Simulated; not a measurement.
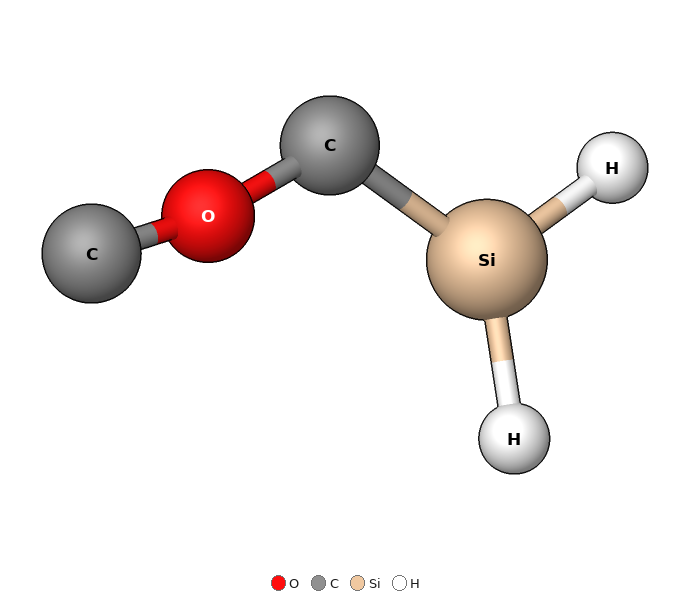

Computed geometry: PBE-D4/def2-SVP optimisation. No frequency run is at hand to confirm it as a minimum. Level of theory: RKS PBE-D4/def2-SVP.

Predict the main results.

The species is C2H2OSi.
- dipole moment: 2.24 D

The run behind this (6 atoms in its input) took 15 s of wall time on 2 threads of Arm Neoverse V1. The host was shared with other jobs. The program was a development build.
